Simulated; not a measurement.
# A bimetallic surface: Li on Al(100), three quarters in the top layer, both faces, part 4 of 5

Aim: core-level shifts, shell centres and work function of Li on Al(100), three quarters in the top layer, both faces.

DFT, PBE, plane-wave PAW, default files, scalar-relativistic.

So far, work function, upper face (eV): step 2 (the clean face) 4.29; step 3 (relaxing the atoms) 3.62; step 4 (bands by layer) 3.62.

**6. Z+1 stand-in on atom 2**

System of this step: Li5BeAl14. The cell holds 20 atoms: 5 Li, 1 Be and 14 Al. Its edges and angles: a = 5.713 Å, b = 5.713 Å, c = 22.080 Å, α = 90.0°, β = 90.0°, γ = 90.0°. It derives from Al. Regions: L1, 4 atoms (1 Al, 2 Li and 1 Be); L2, 4 atoms (4 Al); L3, 4 atoms (4 Al); rest, 8 atoms (5 Al and 3 Li). Vacuum lies along c.

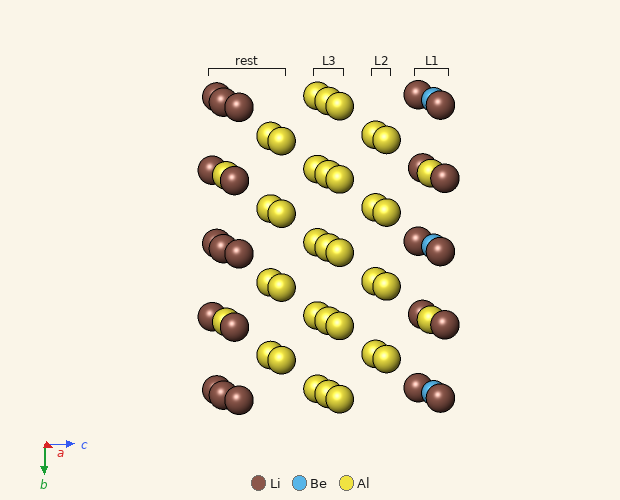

The cell of this step (lithium brown, beryllium blue, aluminium yellow). 1×2×1 cells are drawn. Some periodic images of atoms are drawn too.

The same swap on atom 2.

input.yaml

```yaml
crystal:
  lattice:
    - [5.713422792, 0.0, 0.0]
    - [0.0, 5.713422792, 0.0]
    - [0.0, 0.0, 22.08]
  atoms:
    - { symbol: Li, position: [0.0, 0.0, 0.6795428987] }
    - { symbol: Be, position: [0.5, 0.0, 0.6875201111] }
    - { symbol: Li, position: [0.0, 0.5, 0.6875201111] }
    - { symbol: Al, position: [0.5, 0.5, 0.6824964646] }
    - { symbol: Al, position: [0.2522251104, 0.2522251104, 0.5935817567] }
    - { symbol: Al, position: [0.7477748896, 0.2522251104, 0.5935817567] }
    - { symbol: Al, position: [0.2522251104, 0.7477748896, 0.5935817567] }
    - { symbol: Al, position: [0.7477748896, 0.7477748896, 0.5935817567] }
    - { symbol: Al, position: [0.0, 0.0, 0.5] }
    - { symbol: Al, position: [0.5, 0.0, 0.5] }
    - { symbol: Al, position: [0.0, 0.5, 0.5] }
    - { symbol: Al, position: [0.5, 0.5, 0.5] }
    - { symbol: Al, position: [0.2522251104, 0.2522251104, 0.4064182433] }
    - { symbol: Al, position: [0.7477748896, 0.2522251104, 0.4064182433] }
    - { symbol: Al, position: [0.2522251104, 0.7477748896, 0.4064182433] }
    - { symbol: Al, position: [0.7477748896, 0.7477748896, 0.4064182433] }
    - { symbol: Li, position: [0.0, 0.0, 0.3204571013] }
    - { symbol: Li, position: [0.5, 0.0, 0.3124798889] }
    - { symbol: Li, position: [0.0, 0.5, 0.3124798889] }
    - { symbol: Al, position: [0.5, 0.5, 0.3175035354] }
kpoints:
  mp_grid: { grid: [8, 8, 1] }
scf:
  occupations: { method: fermi_dirac, width: 0.05 }
  n_extra_bands: 18
hamiltonian:
  xc: pbe
  pseudopotentials: { kind: paw }
output:
  forces: true
  write_potential: true
  volumetric_format: []
```

Started as:

```sh
dft run input.yaml --threads 4 --pin off --max-ram 12288MiB --backend cpu --events-out ev --progress --plain --runs-dir out
```

Numbers of over 12 decimals in the logs are rounded to 6 here.

Output:

```text
[...]
Crystal: 20 atoms, lattice volume = 720.762 Å³
Basis set: ecut = 420 eV, 14181 PW (Γ), exchange–correlation on 80×80×300 points (8 copies of the dense FFT grid, shifted against one another)
Bands: 48, of which v1, the nominal top of the filled ones, is band 30 counted from 1 (29 counted from 0)
Symmetry: 4 space group operations
[...]
k-points: 25 of 64
[...]
--- Band table (eV; the first three rows and the last of 25) ---
  k-point 0: bands = [... 26 lower, -0.1599, -0.0198, 0.1787, 0.2503, 0.3306, 0.7855, 1.6233, 1.7523, ... 14 higher]
  k-point 1: bands = [... 26 lower, -0.2046, -0.0078, 0.0799, 0.6500, 0.8524, 1.2071, 1.2585, 1.3679, ... 14 higher]
  k-point 2: bands = [... 26 lower, -0.0585, 0.2165, 0.4532, 0.4945, 0.9841, 1.5675, 1.7926, 1.8384, ... 14 higher]
  k-point 24: bands = [... 26 lower, 0.8531, 1.1559, 1.1997, 1.3161, 2.0116, 2.0214, 2.0380, 2.0539, ... 14 higher]
[key lines of the parts left out:]
SCF converged after 7 iterations
Free energy (F): -8638.389352 eV
Fermi energy:    0.814275 eV
```

It took 46 s on 4 threads of Arm Neoverse N1, shared host; peak memory 1.5 GiB; 3 min of CPU time.

**7. Z+1 stand-in on atom 4**

System of this step: Li6Al13Si. The cell holds 20 atoms: 6 Li, 1 Si and 13 Al. Its edges and angles: a = 5.713 Å, b = 5.713 Å, c = 22.080 Å, α = 90.0°, β = 90.0°, γ = 90.0°. It derives from Al. Regions: L1, 4 atoms (1 Si and 3 Li); L2, 4 atoms (4 Al); L3, 4 atoms (4 Al); rest, 8 atoms (5 Al and 3 Li). Vacuum lies along c.

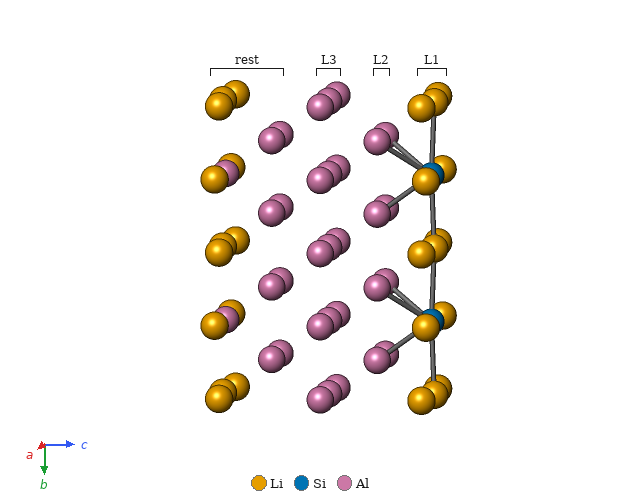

The cell of this step (lithium orange, silicon blue, aluminium pink). 1×2×1 cells are drawn. Some periodic images of atoms are drawn too.

The same swap on atom 4.

Changes to input.yaml since step 6:

```diff
@@ -7,5 +7,5 @@
     - { symbol: Li, position: [0.0, 0.0, 0.6795428987] }
-    - { symbol: Be, position: [0.5, 0.0, 0.6875201111] }
+    - { symbol: Li, position: [0.5, 0.0, 0.6875201111] }
     - { symbol: Li, position: [0.0, 0.5, 0.6875201111] }
-    - { symbol: Al, position: [0.5, 0.5, 0.6824964646] }
+    - { symbol: Si, position: [0.5, 0.5, 0.6824964646] }
     - { symbol: Al, position: [0.2522251104, 0.2522251104, 0.5935817567] }
```

Output:

```text
[...]
Crystal: 20 atoms, lattice volume = 720.762 Å³
Basis set: ecut = 420 eV, 14181 PW (Γ), exchange–correlation on 80×80×300 points (8 copies of the dense FFT grid, shifted against one another)
Bands: 49, of which v1, the nominal top of the filled ones, is band 31 counted from 1 (30 counted from 0)
Symmetry: 8 space group operations
[...]
k-points: 15 of 64
[...]
--- Band table (eV; the first three rows and the last of 15) ---
  k-point 0: bands = [... 27 lower, -0.0219, 0.1153, 0.3904, 0.4541, 0.4541, 0.8471, 1.7617, 1.8357, ... 14 higher]
  k-point 1: bands = [... 27 lower, 0.1362, 0.2292, 0.2475, 0.7864, 0.9863, 1.1697, 1.3725, 1.5471, ... 14 higher]
  k-point 2: bands = [... 27 lower, 0.1004, 0.2821, 0.5522, 0.6606, 1.3403, 1.6217, 1.9100, 1.9738, ... 14 higher]
  k-point 14: bands = [... 27 lower, 0.9856, 1.1585, 1.1585, 1.5213, 2.0653, 2.0653, 2.2145, 2.3087, ... 14 higher]
[key lines of the parts left out:]
SCF converged after 7 iterations
Free energy (F): -8850.354655 eV
Fermi energy:    0.934716 eV
```

It took 28 s on 4 threads; peak memory 1.3 GiB; 1.8 min of CPU time.

This step gave:

```yaml
free_energy: -8850.3547 eV
energy_at_zero_smearing: -8850.3251 eV
smearing_term_ts: 0.05914 eV
fermi_energy: 0.9347 eV
symmetry_operations: 8
```

**8. Z+1 stand-in on atom 5**

System of this step: Li6Al13Si. The cell holds 20 atoms: 6 Li, 13 Al and 1 Si. Cell: a = 5.713 Å, b = 5.713 Å, c = 22.080 Å, α = 90.0°, β = 90.0°, γ = 90.0°. It derives from Al. Regions: L1, 4 atoms (1 Al and 3 Li); L2, 4 atoms (1 Si and 3 Al); L3, 4 atoms (4 Al); rest, 8 atoms (5 Al and 3 Li). Vacuum lies along c.

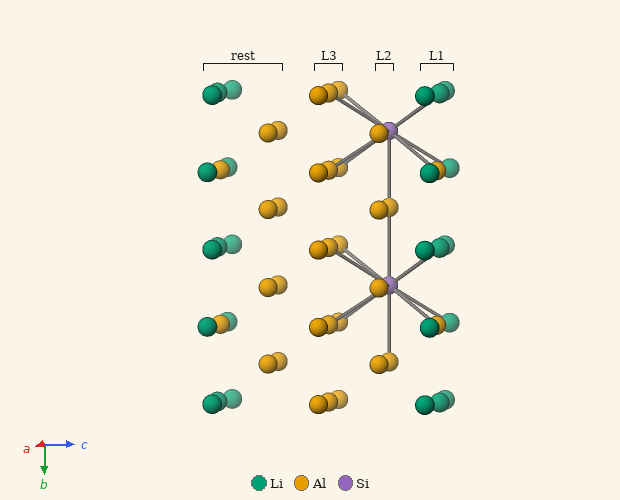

The cell of this step (lithium teal, aluminium orange, silicon purple). Bonds to atoms that aren't drawn are left out. 1×2×1 cells are drawn. Some periodic images of atoms are drawn too.

The same swap on atom 5.

Changes to input.yaml since step 7:

```diff
@@ -9,4 +9,4 @@
     - { symbol: Li, position: [0.0, 0.5, 0.6875201111] }
-    - { symbol: Si, position: [0.5, 0.5, 0.6824964646] }
-    - { symbol: Al, position: [0.2522251104, 0.2522251104, 0.5935817567] }
+    - { symbol: Al, position: [0.5, 0.5, 0.6824964646] }
+    - { symbol: Si, position: [0.2522251104, 0.2522251104, 0.5935817567] }
     - { symbol: Al, position: [0.7477748896, 0.2522251104, 0.5935817567] }
```

Output:

```text
[...]
Crystal: 20 atoms, lattice volume = 720.762 Å³
Basis set: ecut = 420 eV, 14181 PW (Γ), exchange–correlation on 80×80×300 points (8 copies of the dense FFT grid, shifted against one another)
Bands: 49, of which v1, the nominal top of the filled ones, is band 31 counted from 1 (30 counted from 0)
Symmetry: 2 space group operations
[...]
k-points: 21 of 64 (time reversal used)
[...]
--- Band table (eV; the first three rows and the last of 21) ---
  k-point 0: bands = [... 27 lower, -0.1047, -0.0628, 0.2181, 0.3300, 0.3397, 1.1000, 1.2836, 1.9421, ... 14 higher]
  k-point 1: bands = [... 27 lower, -0.0335, 0.1346, 0.2227, 0.5135, 0.9132, 1.3266, 1.4296, 1.6700, ... 14 higher]
  k-point 2: bands = [... 27 lower, 0.0874, 0.3286, 0.5486, 0.6742, 1.3499, 1.6133, 1.8171, 1.8879, ... 14 higher]
  k-point 20: bands = [... 27 lower, 1.1625, 1.2066, 1.2156, 1.4265, 1.6652, 1.7812, 1.9666, 2.1104, ... 14 higher]
[key lines of the parts left out:]
SCF converged after 8 iterations
Free energy (F): -8850.140935 eV
Fermi energy:    0.905515 eV
```

It took 42 s on 4 threads; peak memory 1.5 GiB.

This step gave:

```yaml
free_energy: -8850.1409 eV
energy_at_zero_smearing: -8850.1065 eV
smearing_term_ts: 0.06892 eV
fermi_energy: 0.9055 eV
symmetry_operations: 2
```

**9. Z+1 stand-in on atom 9**

System of this step: Li6Al13Si. The cell holds 20 atoms: 6 Li, 13 Al and 1 Si. Its edges and angles: a = 5.713 Å, b = 5.713 Å, c = 22.080 Å, α = 90.0°, β = 90.0°, γ = 90.0°. It derives from Al. Regions: L1, 4 atoms (1 Al and 3 Li); L2, 4 atoms (4 Al); L3, 4 atoms (1 Si and 3 Al); rest, 8 atoms (5 Al and 3 Li). Vacuum lies along c.

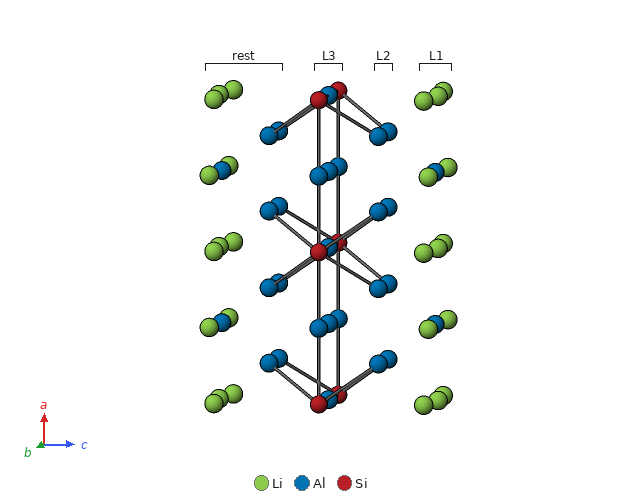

The cell of this step (lithium green, aluminium blue, silicon red). 2×1×1 cells are drawn. Some periodic images of atoms are drawn too.

The same swap on atom 9.

Changes to input.yaml since step 8:

```diff
@@ -10,3 +10,3 @@
     - { symbol: Al, position: [0.5, 0.5, 0.6824964646] }
-    - { symbol: Si, position: [0.2522251104, 0.2522251104, 0.5935817567] }
+    - { symbol: Al, position: [0.2522251104, 0.2522251104, 0.5935817567] }
     - { symbol: Al, position: [0.7477748896, 0.2522251104, 0.5935817567] }
@@ -14,3 +14,3 @@
     - { symbol: Al, position: [0.7477748896, 0.7477748896, 0.5935817567] }
-    - { symbol: Al, position: [0.0, 0.0, 0.5] }
+    - { symbol: Si, position: [0.0, 0.0, 0.5] }
     - { symbol: Al, position: [0.5, 0.0, 0.5] }
```

Output:

```text
[...]
Crystal: 20 atoms, lattice volume = 720.762 Å³
Basis set: ecut = 420 eV, 14181 PW (Γ), exchange–correlation on 80×80×300 points (8 copies of the dense FFT grid, shifted against one another)
Bands: 49, of which v1, the nominal top of the filled ones, is band 31 counted from 1 (30 counted from 0)
Symmetry: 16 space group operations
[...]
k-points: 15 of 64
[...]
--- Band table (eV; the first three rows and the last of 15) ---
  k-point 0: bands = [... 27 lower, -0.0524, 0.0582, 0.1003, 0.4284, 0.4284, 0.7756, 1.7274, 1.7878, ... 14 higher]
  k-point 1: bands = [... 27 lower, 0.1465, 0.1785, 0.3056, 0.6674, 0.6745, 1.1668, 1.3024, 1.4913, ... 14 higher]
  k-point 2: bands = [... 27 lower, 0.1848, 0.4387, 0.5097, 0.5381, 1.2574, 1.6577, 1.6991, 1.8306, ... 14 higher]
  k-point 14: bands = [... 27 lower, 1.1613, 1.1613, 1.2369, 1.2997, 1.5040, 2.1288, 2.1288, 2.2110, ... 14 higher]
[key lines of the parts left out:]
SCF converged after 7 iterations
Free energy (F): -8849.922581 eV
Fermi energy:    0.908665 eV
```

Elapsed: 30 s, on 4 threads; peak memory 1.6 GiB; 2 min of CPU time.

Numbers from this step:

```
free energy             : -8849.9226 eV
energy at zero smearing : -8849.8895 eV
smearing term TS        : 0.06609 eV
Fermi energy            : 0.9087 eV
symmetry operations     : 16
```

**10. Shifts from the Z+1 runs**

An atom with a screened core hole acts like the next element, so the difference of two such total energies is the shift between the two sites; positive is more bound. Shifts count from the last listed atom of each element.

```csv
atom,region,replaced by,shell meant,free energy (eV),shift (eV)
Li3,layer 1,Be,1s,-8638.389,+0.00
Li2,layer 1,Be,1s,-8638.389,+0.00
Al4,layer 1,Si,2p,-8850.355,-0.43
Al5,layer 2,Si,2p,-8850.141,-0.22
Al9,layer 3,Si,2p,-8849.923,+0.00
```

The stand-in's nearest image is 5.7 Å away. The method gives no absolute levels and the same shift for every shell of an atom. Sites with equal energies can be equivalent by symmetry.

(Continued in part 5 of 5.)

[Logs are printed without paths, hosts, clocks, repeated set-up lines and the standing remarks that a program may print on its own settings, such as how far it seeks lower states.]

[Hosts, paths, dates, database ids (printed as entryN), source tags and the programs' standing remarks are cut or masked in the printed files.]

[Maps of the electrostatic potential energy from the program leave out the sawtooth potential of an applied field or a dipole correction, so their vacuum need not be flat; work functions include it.]
